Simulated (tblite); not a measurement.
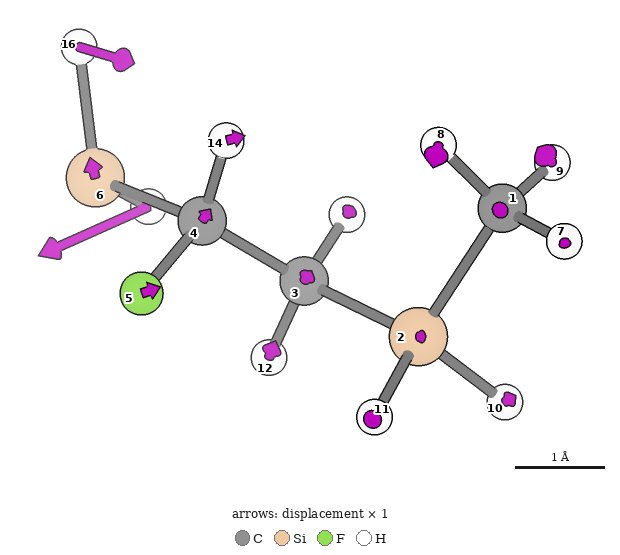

A relaxation of C3H10FSi2 (multiplicity 2). The starting structure is drawn; purple arrows show the displacements, at their true length. The two geometries are superimposed by the best rigid fit.

A ball-and-stick model, seen at a tilt.

All numbers below come from GFN2-xTB geometry optimisation, gas phase (tblite). 

Q: Atoms of which element are displaced furthest, and by how much?

A: Hydrogen: up to 1.54 Å, against 0.26 Å for silicon.

Q: What did the optimiser do to the structure, and how much energy did it gain?

A: The atom that moves furthest after the best rigid fit is an H atom (1.54 Å). Largest moves by element: H 1.54 Å, Si 0.26 Å, F 0.24 Å, C 0.20 Å. Some distances before and after: C–Si 1.835 → 1.913 Å, C–Si 1.872 → 1.917 Å, C–H 1.125 → 1.091 Å, C–C 1.490 → 1.524 Å. Among the angles between lasting bonds that change: H–Si–H 105.1° → 114.4°, C–Si–H 114.4° → 109.7°, C–C–Si 107.7° → 112.4°. Among other motions, groups turn about C–Si by about 60°. Over 144 geometry steps the energy falls by 0.416 eV. Cost: 0.95 s on 1 thread of Arm Neoverse V1, with other jobs on the host.
